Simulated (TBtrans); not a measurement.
# Eigenchannels: CO in line between two Ir chains

The transmission of CO in line between two Ir chains is taken apart here into eigenchannels, independent ways through the junction (LDA in SIESTA and TBtrans, DZP basis). They are numbered by size at each energy, so that one number can stand for different waves at different energies. Spin–orbit coupling is left out. Both spins are treated alike.

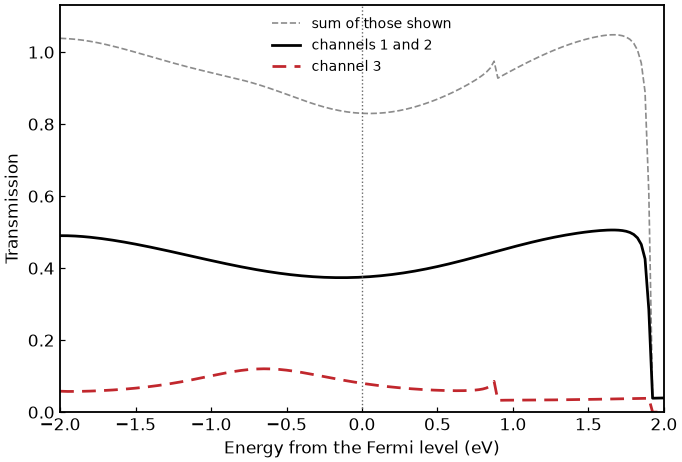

At the Fermi level channel 1, channel 2 and channel 3 pass 0.37, 0.37 and 0.08 of an electron wave for each spin. In this window channel 2 passes more than a tenth only up to 1.90 eV. The leads are straight, evenly spaced chains, which a free chain of such atoms needn't be.

Unless a measurement is named, the values are calculated.

The run (TBtrans, transmission, LDA, Ir12CO, 14 atoms, k-mesh 1×1×2, basis DZP, transverse mesh 1×1) took 2.5 s on 4 MPI ranks of Arm Neoverse V2, shared host. The earlier runs whose files it reads are not counted.
